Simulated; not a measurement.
# Dielectric response of AlP (110) films, part 3 of 7

Wanted: ε of zincblende AlP (110) by finite fields on slabs, and the band edges against the vacuum where run.

Plane-wave DFT, PBE, built-in PAW (the session's first sound run).

So far, gap on the k-mesh (eV): 0.987 in steps 2, 4, 5, 7 and 8.

## 9. Response with the atoms relaxed, 10 atoms, units 5

This step: plane-wave DFT, PBE, built-in PAW; response to a field along the normal, atoms relaxed.

The two relaxed runs give the static response.

Numbers from this step:

| Item | Value |
| --- | --- |
| equivalent conductor thickness p/(ε₀AE) | 9.653 Å |
| inner field over outer field | 0.1143 |
| local ε in the middle | 8.748 |

Local field over the applied field, running mean. From the potentials at -0.05 and 0.05 V/Å; running mean over 1.93 Å, taken twice. Local field over applied field against z:

```
z (Å)  local field over applied field
    4                           0.999
    5                           0.991
    6                           0.937
    7                           0.751
    8                           0.457
    9                           0.150
   10                          0.0244
   11                          0.0681
   12                           0.106
   13                           0.126
   14                           0.109
   15                          0.0513
   16                          0.0296
   17                           0.229
   18                           0.548
   19                           0.813
   20                           0.963
   21                           0.995
```

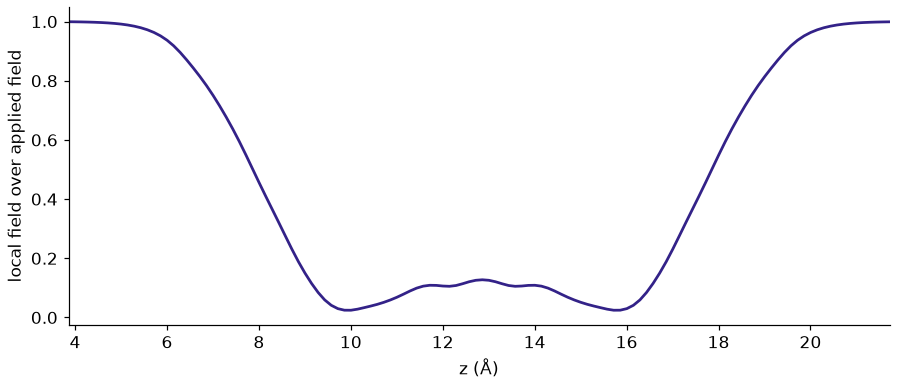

Local field over applied field against z.

The induced dipole is that of a conductor 9.65 Å thick.

## 10. Relaxation, 12 atoms, units 6

This step: plane-wave DFT, PBE, built-in PAW.

System of this step: AlP (110), 6 units. The cell holds 12 atoms: 6 Al and 6 P. Cell: a = 3.861 Å, b = 5.460 Å, c = 27.652 Å, α = 90.0°, β = 90.0°, γ = 90.0°. It derives from AlP (zincblende AlP). Vacuum lies along c.

The next thickness, treated alike, so that differences show the interior and the faces cancel.

input.yaml reads:

```yaml
crystal:
  lattice:
    - [3.86080303, 0.0, 0.0]
    - [0.0, 5.46, 0.0]
    - [0.0, 0.0, 27.6520075632]
  atoms:
    - { symbol: Al, position: [0.5, 0.5, 0.3254736561] }
    - { symbol: P, position: [0.0, 0.75, 0.3254736561] }
    - { symbol: Al, position: [0.0, 0.0, 0.3952841937] }
    - { symbol: P, position: [0.5, 0.25, 0.3952841937] }
    - { symbol: Al, position: [0.5, 0.5, 0.4650947312] }
    - { symbol: P, position: [0.0, 0.75, 0.4650947312] }
    - { symbol: Al, position: [0.0, 0.0, 0.5349052688] }
    - { symbol: P, position: [0.5, 0.25, 0.5349052688] }
    - { symbol: Al, position: [0.5, 0.5, 0.6047158063] }
    - { symbol: P, position: [0.0, 0.75, 0.6047158063] }
    - { symbol: Al, position: [0.0, 0.0, 0.6745263439] }
    - { symbol: P, position: [0.5, 0.25, 0.6745263439] }
kpoints:
  mp_grid: { grid: [8, 6, 1] }
hamiltonian:
  xc: pbe
scf:
  occupations: { method: fixed }
  convergence: { dr2_threshold: 1.0e-09 }
efield:
  axis: 3
  dipole_correction: true
  ramp_position: 0.97
  ramp_width: 0.06
relax:
  f_tol: 0.003
  max_steps: 100
output:
  write_potential: true
  write_density: true
  volumetric_format: npy
```

The run is started by

```sh
dft run input.yaml --threads 8 --pin off --max-ram 16384MiB --backend cpu --events-out ev --progress --plain --runs-dir out
```

Numbers of over 12 decimals in the logs are rounded to 6 here.

Output:

```text
[...]
Crystal: 12 atoms, lattice volume = 582.904 Å³
Basis set: ecut = 420 eV, 11391 PW (Γ), exchange–correlation on 54×80×384 points (8 copies of the dense FFT grid, shifted against one another)
Bands: 36, of which v1, the nominal top of the filled ones, is band 24 counted from 1 (23 counted from 0)
Symmetry: 2 space group operations
[...]
- { symbol: Al, position: [0.5, 0.483055, 0.466070] }
    - { symbol: P, position: [0.0, 0.737506, 0.463079] }
    - { symbol: Al, position: [0.0, -0.016945, 0.533930] }
    - { symbol: P, position: [0.5, 0.237506, 0.536921] }
    - { symbol: Al, position: [0.5, 0.479424, 0.609839] }
    - { symbol: P, position: [0.0, 0.732208, 0.605123] }
    - { symbol: Al, position: [0.0, 0.056655, 0.660471] }
    - { symbol: P, position: [0.5, 0.261152, 0.684163] }
[key lines of the parts left out:]
SCF converged after 8 iterations
Free energy (F): -7764.279388 eV
Fermi energy:    -1.146716 eV
Dipole field:    D = -0.000006 V/Å  (p = -0.000018 e·Å, saw-weighted, corrected)
Work function:   Φ+ = 5.6582 eV   Φ− = 5.6580 eV
```

Wall time 31 s (8 threads of Arm Neoverse V1, shared host); peak memory 1.3 GiB; 4 min of CPU time.

Relaxation path:

```
step  energy less that of the first step (eV)  largest force component (eV/Å)
   1                                   0.0000                          1.3910
   2                                  -0.9180                          0.8715
   3                                  -1.3081                          0.2314
   4                                  -1.3567                          0.0838
   5                                  -1.3594                          0.0367
   6                                  -1.3597                          0.0028
```

Forces are held to the 2 operations that the run works with; a distortion that breaks them can't arise in this run.

The atoms that moved most (Å):

```
atom     dx      dy      dz  length
Al11  0.000   0.309  -0.389   0.497
 Al1  0.000   0.309   0.389   0.497
 P12  0.000   0.061   0.266   0.273
  P2  0.000   0.061  -0.266   0.273
 Al3  0.000  -0.112  -0.142   0.181
 Al9  0.000  -0.112   0.142   0.181
  P4  0.000  -0.097  -0.011   0.098
 P10  0.000  -0.097   0.011   0.098
```

The relaxation took 6 steps and lowered the energy by 1.4 eV; the largest force on the free atoms ends at 0.0028 eV/Å.

The gap is 1.23 eV, with the valence edge 5.66 eV and the conduction edge 4.43 eV under the upper vacuum level.

## 11. Single point on the relaxed film, 12 atoms, units 6

The next thickness, treated alike, so that differences show the interior and the faces cancel.

input.yaml reads:

```yaml
crystal:
  lattice:
    - [3.86080303, 0.0, 0.0]
    - [0.0, 5.46, 0.0]
    - [0.0, 0.0, 27.6520075632]
  atoms:
    - { symbol: Al, position: [0.5, 0.5566545948, 0.3395294541] }
    - { symbol: P, position: [0.0, 0.7611521996, 0.3158372949] }
    - { symbol: Al, position: [0.0, -0.0205760554, 0.3901610118] }
    - { symbol: P, position: [0.5, 0.2322077425, 0.394876879] }
    - { symbol: Al, position: [0.5, 0.483055358, 0.4660695771] }
    - { symbol: P, position: [0.0, 0.7375059592, 0.4630790847] }
    - { symbol: Al, position: [0.0, -0.0169446135, 0.5339304324] }
    - { symbol: P, position: [0.5, 0.2375059839, 0.5369209036] }
    - { symbol: Al, position: [0.5, 0.4794240269, 0.609839001] }
    - { symbol: P, position: [0.0, 0.7322078141, 0.6051231061] }
    - { symbol: Al, position: [0.0, 0.0566546818, 0.6604705498] }
    - { symbol: P, position: [0.5, 0.2611523083, 0.6841627056] }
kpoints:
  mp_grid: { grid: [8, 6, 1] }
hamiltonian:
  xc: pbe
scf:
  occupations: { method: fixed }
  convergence: { dr2_threshold: 1.0e-09 }
efield:
  axis: 3
  dipole_correction: true
  ramp_position: 0.97
  ramp_width: 0.06
output:
  eigenvalues: true
  write_potential: true
  write_density: true
  volumetric_format: npy
  elf: true
```

Output:

```text
[...]
Crystal: 12 atoms, lattice volume = 582.904 Å³
Basis set: ecut = 420 eV, 11391 PW (Γ)
Bands: 36, of which v1, the nominal top of the filled ones, is band 24 counted from 1 (23 counted from 0)
Symmetry: 2 space group operations
k-points: 20 of 48 (time reversal used)
[...]
k-point 1: bands = [... 20 lower, -1.5701, -1.4432, -1.3631, -1.3414, 0.7542, 1.2520, 1.5865, 1.8584, ... 8 higher]
  k-point 2: bands = [... 20 lower, -1.7484, -1.7298, -1.5231, -1.4974, 1.1075, 1.5559, 1.7995, 1.8206, ... 8 higher]
  k-point 19: bands = [... 20 lower, -2.0538, -2.0538, -1.5711, -1.5711, 1.0825, 1.0825, 2.3673, 2.3673, ... 8 higher]
[key lines of the parts left out:]
SCF converged after 10 iterations
Free energy (F): -7764.279454 eV
Fermi energy:    -1.146715 eV
Dipole field:    D = 0.000002 V/Å  (p = 0.000008 e·Å, saw-weighted, corrected)
Work function:   Φ+ = 5.6580 eV   Φ− = 5.6581 eV
```

Wall time 8.2 s (8 threads); peak memory 1.4 GiB.

The gap is 1.23 eV, with the valence edge 5.66 eV and the conduction edge 4.43 eV under the upper vacuum level.

## 12. Single point, 12 atoms, units 6, field 0.05 V/Å

Changes to input.yaml since step 11:

```diff
@@ -24,3 +24,3 @@
   occupations: { method: fixed }
-  convergence: { dr2_threshold: 1.0e-09 }
+  convergence: { dr2_threshold: 1.0e-10 }
 efield:
@@ -30,4 +30,4 @@
   ramp_width: 0.06
+  amplitude: 0.05
 output:
-  eigenvalues: true
   write_potential: true
@@ -35,2 +35 @@
   volumetric_format: npy
-  elf: true
```

Output:

```text
[...]
Crystal: 12 atoms, lattice volume = 582.904 Å³
Basis set: ecut = 420 eV, 11391 PW (Γ)
Bands: 36, of which v1, the nominal top of the filled ones, is band 24 counted from 1 (23 counted from 0)
Symmetry: 2 space group operations
k-points: 20 of 48 (time reversal used)
[...]
k-point 0: bands = [... 20 lower, -1.4946, -1.3643, -1.3306, -1.1459, 0.6033, 1.0983, 1.4676, 1.5754, ... 8 higher]
  k-point 1: bands = [... 20 lower, -1.5706, -1.4441, -1.3622, -1.3399, 0.7535, 1.2521, 1.5850, 1.8589, ... 8 higher]
  k-point 2: bands = [... 20 lower, -1.7533, -1.7220, -1.5310, -1.4893, 1.1066, 1.5561, 1.7903, 1.8286, ... 8 higher]
  k-point 19: bands = [... 20 lower, -2.0676, -2.0397, -1.5929, -1.5494, 1.0609, 1.1037, 2.3618, 2.3718, ... 8 higher]
[key lines of the parts left out:]
SCF converged after 13 iterations
Free energy (F): -7764.281077 eV
Fermi energy:    -1.145913 eV
Dipole field:    D = 0.020146 V/Å  (p = 0.064897 e·Å, saw-weighted, corrected)
```

Wall time 9 s (8 threads); peak memory 1.4 GiB.

The dipole is 0.0649 e·Å, and the gap on the mesh 1.207 eV.

## 13. Atoms held, 12 atoms, units 6, field -0.05 V/Å

Changes to input.yaml since step 12:

```diff
@@ -30,3 +30,3 @@
   ramp_width: 0.06
-  amplitude: 0.05
+  amplitude: -0.05
 output:
```

Output:

```text
[...]
Crystal: 12 atoms, lattice volume = 582.904 Å³
Basis set: ecut = 420 eV, 11391 PW (Γ)
Bands: 36, of which v1, the nominal top of the filled ones, is band 24 counted from 1 (23 counted from 0)
Symmetry: 2 space group operations
k-points: 20 of 48 (time reversal used)
[...]
k-point 0: bands = [... 20 lower, -1.4946, -1.3643, -1.3306, -1.1459, 0.6033, 1.0983, 1.4676, 1.5754, ... 8 higher]
  k-point 1: bands = [... 20 lower, -1.5706, -1.4441, -1.3622, -1.3399, 0.7535, 1.2521, 1.5850, 1.8589, ... 8 higher]
  k-point 2: bands = [... 20 lower, -1.7533, -1.7220, -1.5311, -1.4893, 1.1066, 1.5561, 1.7903, 1.8286, ... 8 higher]
  k-point 19: bands = [... 20 lower, -2.0676, -2.0397, -1.5929, -1.5494, 1.0609, 1.1037, 2.3618, 2.3718, ... 8 higher]
[key lines of the parts left out:]
SCF converged after 13 iterations
Free energy (F): -7764.281077 eV
Fermi energy:    -1.145912 eV
Dipole field:    D = -0.020144 V/Å  (p = -0.064891 e·Å, saw-weighted, corrected)
```

Wall time 8.9 s (8 threads); peak memory 1.4 GiB; 69 s of CPU time.

The dipole is -0.0649 e·Å, and the gap on the mesh 1.207 eV.

## 14. Response with the atoms held, 12 atoms, units 6

This step: plane-wave DFT, PBE, built-in PAW; response to a field along the normal, atoms held.

Local field over the applied field, running mean. From the potentials at -0.05 and 0.05 V/Å; running mean over 1.93 Å, taken twice. The local field over applied field by z:

```
z (Å)  local field over applied field
    4                           0.999
    6                           0.940
    8                           0.437
   10                          0.0947
   12                           0.112
   14                           0.108
   16                           0.112
   18                           0.104
   20                           0.554
   22                           0.968
```

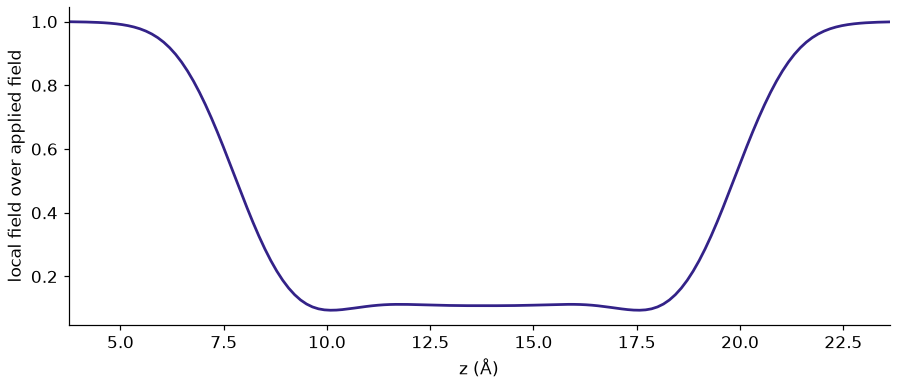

Local field over applied field against z.

The induced dipole is that of a conductor 11.14 Å thick.

## 15. Relaxation, 16 atoms, units 8

This step: plane-wave DFT, PBE, built-in PAW.

System of this step: AlP (110), 8 units. The cell holds 16 atoms: 8 Al and 8 P. Its edges and angles: a = 3.861 Å, b = 5.460 Å, c = 31.513 Å, α = 90.0°, β = 90.0°, γ = 90.0°. It derives from AlP (zincblende AlP). Vacuum lies along c.

The next thickness, treated alike, so that differences show the interior and the faces cancel.

input.yaml reads:

```yaml
crystal:
  lattice:
    - [3.86080303, 0.0, 0.0]
    - [0.0, 5.46, 0.0]
    - [0.0, 0.0, 31.5128105885]
  atoms:
    - { symbol: Al, position: [0.5, 0.5, 0.2855981371] }
    - { symbol: P, position: [0.0, 0.75, 0.2855981371] }
    - { symbol: Al, position: [0.0, 0.0, 0.3468558122] }
    - { symbol: P, position: [0.5, 0.25, 0.3468558122] }
    - { symbol: Al, position: [0.5, 0.5, 0.4081134873] }
    - { symbol: P, position: [0.0, 0.75, 0.4081134873] }
    - { symbol: Al, position: [0.0, 0.0, 0.4693711624] }
    - { symbol: P, position: [0.5, 0.25, 0.4693711624] }
    - { symbol: Al, position: [0.5, 0.5, 0.5306288376] }
    - { symbol: P, position: [0.0, 0.75, 0.5306288376] }
    - { symbol: Al, position: [0.0, 0.0, 0.5918865127] }
    - { symbol: P, position: [0.5, 0.25, 0.5918865127] }
    - { symbol: Al, position: [0.5, 0.5, 0.6531441878] }
    - { symbol: P, position: [0.0, 0.75, 0.6531441878] }
    - { symbol: Al, position: [0.0, 0.0, 0.7144018629] }
    - { symbol: P, position: [0.5, 0.25, 0.7144018629] }
kpoints:
  mp_grid: { grid: [8, 6, 1] }
hamiltonian:
  xc: pbe
scf:
  occupations: { method: fixed }
  convergence: { dr2_threshold: 1.0e-09 }
efield:
  axis: 3
  dipole_correction: true
  ramp_position: 0.97
  ramp_width: 0.06
relax:
  f_tol: 0.003
  max_steps: 100
output:
  write_potential: true
  write_density: true
  volumetric_format: npy
```

Output:

```text
[...]
Crystal: 16 atoms, lattice volume = 664.290 Å³
Basis set: ecut = 420 eV, 13011 PW (Γ), exchange–correlation on 54×80×432 points (8 copies of the dense FFT grid, shifted against one another)
Bands: 48, of which v1, the nominal top of the filled ones, is band 32 counted from 1 (31 counted from 0)
Symmetry: 2 space group operations
[...]
- { symbol: Al, position: [0.5, 0.486766, 0.531721] }
    - { symbol: P, position: [0.0, 0.739011, 0.530497] }
    - { symbol: Al, position: [0.0, -0.012418, 0.592278] }
    - { symbol: P, position: [0.5, 0.241892, 0.594202] }
    - { symbol: Al, position: [0.5, 0.482981, 0.658317] }
    - { symbol: P, position: [0.0, 0.735935, 0.654546] }
    - { symbol: Al, position: [0.0, 0.060443, 0.703063] }
    - { symbol: P, position: [0.5, 0.265391, 0.723651] }
[key lines of the parts left out:]
SCF converged after 8 iterations
Free energy (F): -10353.156031 eV
Fermi energy:    -0.372498 eV
Dipole field:    D = -0.000001 V/Å  (p = -0.000002 e·Å, saw-weighted, corrected)
Work function:   Φ+ = 5.6444 eV   Φ− = 5.6444 eV
```

The job ended after 49 s (8 threads; peak memory 1.7 GiB; 6.4 min of CPU time).

The steps of the relaxation:

```
step  energy less that of the first step (eV)  largest force component (eV/Å)
   1                                   0.0000                          1.3867
   2                                  -0.9300                          0.8733
   3                                  -1.3197                          0.2355
   4                                  -1.3727                          0.0832
   5                                  -1.3751                          0.0428
   6                                  -1.3755                          0.0030
```

The run keeps the 2 symmetry operations that it works with, so distortions that break them were not tested.

The atoms that moved most (Å):

```
atom     dx      dy      dz  length
 Al1  0.000   0.330   0.357   0.486
Al15  0.000   0.330  -0.357   0.486
  P2  0.000   0.084  -0.291   0.303
 P16  0.000   0.084   0.291   0.303
Al13  0.000  -0.093   0.163   0.188
 Al3  0.000  -0.093  -0.163   0.188
 P14  0.000  -0.077   0.044   0.089
  P4  0.000  -0.077  -0.044   0.089
```

The relaxed structure:

```cif
data_structure
_symmetry_space_group_name_H-M 'P 1'
_symmetry_Int_Tables_number 1
_cell_length_a 3.8608
_cell_length_b 5.4600
_cell_length_c 31.5128
_cell_angle_alpha 90.000
_cell_angle_beta 90.000
_cell_angle_gamma 90.000
_cell_volume 664.29
loop_
_atom_site_label
_atom_site_type_symbol
_atom_site_fract_x
_atom_site_fract_y
_atom_site_fract_z
_atom_site_occupancy
Al1 Al 0.50000 0.56044 0.29694 1
P2 P 0.00000 0.76539 0.27635 1
Al3 Al 0.00000 0.98298 0.34168 1
P4 P 0.50000 0.23593 0.34545 1
Al5 Al 0.50000 0.48758 0.40772 1
P6 P 0.00000 0.74189 0.40580 1
Al7 Al 0.00000 0.98677 0.46828 1
P8 P 0.50000 0.23901 0.46950 1
Al9 Al 0.50000 0.48677 0.53172 1
P10 P 0.00000 0.73901 0.53050 1
Al11 Al 0.00000 0.98758 0.59228 1
P12 P 0.50000 0.24189 0.59420 1
Al13 Al 0.50000 0.48298 0.65832 1
P14 P 0.00000 0.73593 0.65455 1
Al15 Al 0.00000 0.06044 0.70306 1
P16 P 0.50000 0.26539 0.72365 1
```

The relaxation took 6 steps and lowered the energy by 1.4 eV; the largest force on the free atoms ends at 0.0030 eV/Å.

The gap is 1.19 eV, with the valence edge 5.64 eV and the conduction edge 4.45 eV under the upper vacuum level.

## 16. The relaxed film, single point, 16 atoms, units 8

The next thickness, treated alike, so that differences show the interior and the faces cancel.

input.yaml reads:

```yaml
crystal:
  lattice:
    - [3.86080303, 0.0, 0.0]
    - [0.0, 5.46, 0.0]
    - [0.0, 0.0, 31.5128105885]
  atoms:
    - { symbol: Al, position: [0.5, 0.5604427742, 0.2969368707] }
    - { symbol: P, position: [0.0, 0.7653908881, 0.276349459] }
    - { symbol: Al, position: [0.0, -0.017019162, 0.3416829899] }
    - { symbol: P, position: [0.5, 0.2359347697, 0.3454537253] }
    - { symbol: Al, position: [0.5, 0.4875823093, 0.4077224436] }
    - { symbol: P, position: [0.0, 0.7418922813, 0.4057977443] }
    - { symbol: Al, position: [0.0, -0.0132341452, 0.4682791201] }
    - { symbol: P, position: [0.5, 0.2390105926, 0.4695025683] }
    - { symbol: Al, position: [0.5, 0.4867658352, 0.5317208753] }
    - { symbol: P, position: [0.0, 0.7390105741, 0.5304974392] }
    - { symbol: Al, position: [0.0, -0.0124177502, 0.592277553] }
    - { symbol: P, position: [0.5, 0.2418922263, 0.5942022646] }
    - { symbol: Al, position: [0.5, 0.4829807429, 0.6583170042] }
    - { symbol: P, position: [0.0, 0.7359346618, 0.6545462825] }
    - { symbol: Al, position: [0.0, 0.0604426553, 0.7030631224] }
    - { symbol: P, position: [0.5, 0.2653907467, 0.7236505376] }
kpoints:
  mp_grid: { grid: [8, 6, 1] }
hamiltonian:
  xc: pbe
scf:
  occupations: { method: fixed }
  convergence: { dr2_threshold: 1.0e-09 }
efield:
  axis: 3
  dipole_correction: true
  ramp_position: 0.97
  ramp_width: 0.06
output:
  eigenvalues: true
  write_potential: true
  write_density: true
  volumetric_format: npy
```

Output:

```text
[...]
Crystal: 16 atoms, lattice volume = 664.290 Å³
Basis set: ecut = 420 eV, 13011 PW (Γ)
Bands: 48, of which v1, the nominal top of the filled ones, is band 32 counted from 1 (31 counted from 0)
Symmetry: 2 space group operations
k-points: 20 of 48 (time reversal used)
[...]
k-point 1: bands = [... 28 lower, -0.7042, -0.6147, -0.5787, -0.5675, 1.4845, 1.8259, 2.3136, 2.3897, ... 12 higher]
  k-point 2: bands = [... 28 lower, -0.9740, -0.9637, -0.7763, -0.6986, 1.8768, 2.1459, 2.5454, 2.5940, ... 12 higher]
  k-point 19: bands = [... 28 lower, -1.2297, -1.2297, -0.7867, -0.7867, 1.8403, 1.8404, 2.9094, 2.9094, ... 12 higher]
[key lines of the parts left out:]
SCF converged after 10 iterations
Free energy (F): -10353.156094 eV
Fermi energy:    -0.372486 eV
Dipole field:    D = 0.000009 V/Å  (p = 0.000035 e·Å, saw-weighted, corrected)
Work function:   Φ+ = 5.6442 eV   Φ− = 5.6445 eV
```

It took 13 s on 8 threads; peak memory 1.8 GiB.

The gap is 1.19 eV, with the valence edge 5.64 eV and the conduction edge 4.45 eV under the upper vacuum level.

## 17. Single point, 16 atoms, units 8, field 0.05 V/Å

Changes to input.yaml since step 16:

```diff
@@ -28,3 +28,3 @@
   occupations: { method: fixed }
-  convergence: { dr2_threshold: 1.0e-09 }
+  convergence: { dr2_threshold: 1.0e-10 }
 efield:
@@ -34,4 +34,4 @@
   ramp_width: 0.06
+  amplitude: 0.05
 output:
-  eigenvalues: true
   write_potential: true
```

Output:

```text
[...]
Crystal: 16 atoms, lattice volume = 664.290 Å³
Basis set: ecut = 420 eV, 13011 PW (Γ)
Bands: 48, of which v1, the nominal top of the filled ones, is band 32 counted from 1 (31 counted from 0)
Symmetry: 2 space group operations
k-points: 20 of 48 (time reversal used)
[...]
k-point 0: bands = [... 28 lower, -0.6365, -0.5223, -0.4632, -0.3688, 1.3292, 1.6772, 2.1630, 2.2563, ... 12 higher]
  k-point 1: bands = [... 28 lower, -0.7058, -0.6205, -0.5706, -0.5647, 1.4828, 1.8267, 2.3107, 2.3894, ... 12 higher]
  k-point 2: bands = [... 28 lower, -0.9852, -0.9448, -0.7851, -0.6896, 1.8743, 2.1475, 2.5320, 2.6053, ... 12 higher]
  k-point 19: bands = [... 28 lower, -1.2480, -1.2100, -0.8193, -0.7541, 1.8076, 1.8726, 2.9066, 2.9109, ... 12 higher]
[key lines of the parts left out:]
SCF converged after 14 iterations
Free energy (F): -10353.158216 eV
Fermi energy:    -0.368841 eV
Dipole field:    D = 0.023119 V/Å  (p = 0.084872 e·Å, saw-weighted, corrected)
```

It took 15 s on 8 threads; peak memory 1.8 GiB; 2 min of CPU time.

The dipole is 0.0849 e·Å, and the gap on the mesh 1.158 eV.

[end of part 3 of 7]

[Logs are printed without paths, hosts, clocks, repeated set-up lines and the standing remarks that a program may print on its own settings, such as how far it seeks lower states.]

[Hosts, paths, dates, database ids (printed as entryN), source tags and the programs' standing remarks are cut or masked in the printed files.]

[Maps of the electrostatic potential energy from the program leave out the sawtooth potential of an applied field or a dipole correction, so their vacuum need not be flat; planar profiles and work functions include it.]
